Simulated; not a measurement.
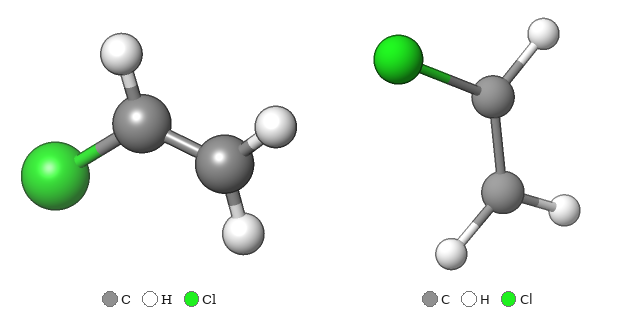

Two views of one molecule.

The computed structure is the end point of a PBE0-D4/def2-TZVP optimisation.

Question: Which formula does it have?

Answer: C2H3Cl, 6 atoms: 2 carbon, 3 hydrogen and 1 chlorine.

Question: Count the bonded pairs by element.

Answer: 3 C–H, 1 C–C, 1 C–Cl. Sticks follow a distance rule.

Question: What is the point group of this geometry?

Answer: Cs.

Question: How many atoms are distinct by symmetry?

Answer: 6: 1 C, 1 H, 1 Cl, 1 C, 1 H, 1 H.

Run time: the PBE0-D4/def2-TZVP relaxation behind this (6 atoms in its input) needed 11 s of wall time on 2 threads of Arm Neoverse V1. The host was shared, so the time is rough. The program was a development build.
